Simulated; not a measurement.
# Single-point calculation of CF$_{2}$InN (charge −1)

- system: CF$_{2}$InN, charge −1, multiplicity 2
- method: r2SCAN/def2-SVP, UKS, core potentials def2-SVP

The geometry was optimised with wB97X-V/def2-SVP.

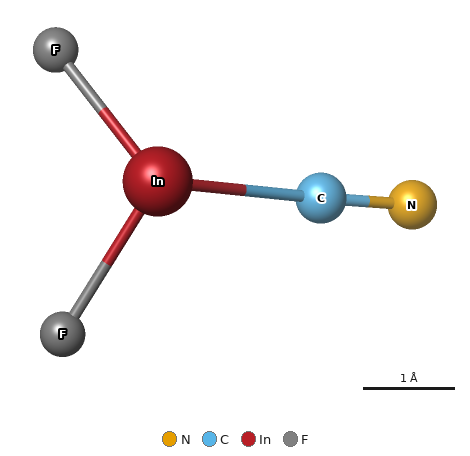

Figure 1. The structure (ball-and-stick view, seen at a tilt). Sticks mark near contacts. Bond lengths as drawn: C–In 2.25 Å, C–N 1.17 Å and F–In 2.01 Å.

## The input
```yaml
crystal:
  periodic: [false, false, false]
  atoms:
    - {symbol: "N", position_ang: [1.169613, -1.510293, 1.705747]}
    - {symbol: C, position_ang: [0.711423, -0.869752, 0.847142]}
    - {symbol: In, position_ang: [0.007865, 0.252008, -0.976440]}
    - {symbol: F, position_ang: [-1.953275, -0.140416, -1.128292]}
    - {symbol: F, position_ang: [0.114274, 2.194853, -0.489457]}
basis:
  gaussian:
    orbitals: def2-SVP
total_charge: -1
magnetization:
  spin_polarized: true
  initial_magnetization: 1
hamiltonian:
  xc: r2scan
```

Run on 1 thread of Arm Neoverse V2, 24 GiB of memory available, shared host.

Run as:
```bash
dft run job.yaml --threads 1 --pin off --max-ram 3480MiB --events-out events.jsonl --progress --plain --runs-dir runs
```

## Log
```
Functional definition: r2SCAN
  name "r2SCAN"
  parameter k0 = 0.174
  parameter k1 = 0.065
  parameter a1 = 4.9479
  exchange = r2scan_x(k0 = k0, k1 = k1, a1 = a1)
  correlation = r2scan_c
942 factors; their error is unknown
mean field evaluation 1: about -13126.6849 eV, gradient 2.2e1 eV
mean field evaluation 2: about -13112.0967 eV, gradient 5.6e1 eV
mean field evaluation 4: about -13129.0107 eV, gradient 4.1e0 eV
mean field evaluation 8: about -13129.0554 eV, gradient 1.1e-1 eV
mean field evaluation 16: about -13129.0555 eV, gradient 4.5e-4 eV
mean field -13129.05552516 eV, -482.4838913560 hartree, gradient 5.4e-5 eV, S^2 0.752738; 0 other end points of the search recorded, 0 dependent functions left out
reference -13129.05554580 eV, -482.4838921147 hartree; 27, 26 occupied and 55, 56 virtual orbitals, 942 factors
Total energy: -13129.05554580 eV, -482.4838921147 hartree
```

## Summary

```csv
quantity,value
outcome,converged
total energy,−482.483892 hartree
basis functions,82
⟨S²⟩,0.753
SCF solution under orbital rotations,stable
wall time,6.6 s
peak memory,0.18 GiB
```
